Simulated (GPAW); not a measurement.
# Band structure of P

Two layers of P; a = 3.220 Å in the plane. The plot shows bands computed with LDA in GPAW (a plane-wave cutoff of 450 eV). Dots are the computed points. Zero is the top of the valence band.

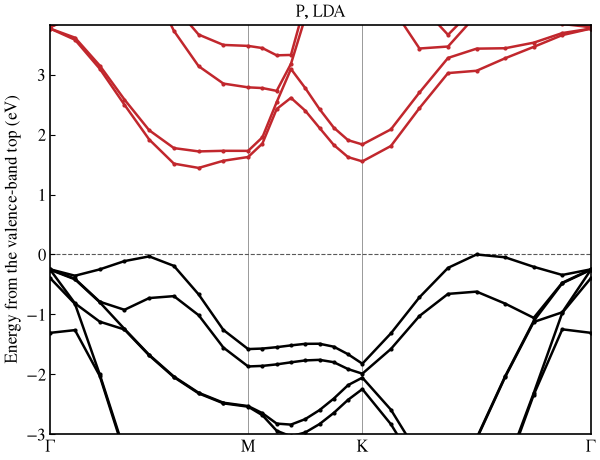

Along this path the valence-band top lies between Γ and K (about 50 % of the way from Γ) and the conduction-band bottom between M and Γ (about 25 % of the way from M). That makes an indirect gap of 1.44 eV. Vertical transitions start at 1.71 eV, between M and Γ (about 37 % of the way from M). Gaps from LDA tend to fall short of measured ones, often by a third or more.

| point | highest filled (eV) | lowest empty (eV) | difference (eV) |
| --- | --- | --- | --- |
| Γ | −0.25 | 3.77 | 4.02 |
| M | −1.58 | 1.63 | 3.20 |
| K | −1.82 | 1.55 | 3.37 |

Measured cost of this study's runs, whether or not they are used above (GPAW, LDA, P, 4 atoms, cutoff 450 eV), all on 12 MPI ranks of Arm Neoverse V2, shared host:

| run | k-mesh | wall time |
| --- | --- | --- |
| SCF | 12×12×1 | 3.9 s |
| bands | – | 3.9 s |

Each time is that of one step. Some steps read the files of earlier runs, which need not all be listed here.
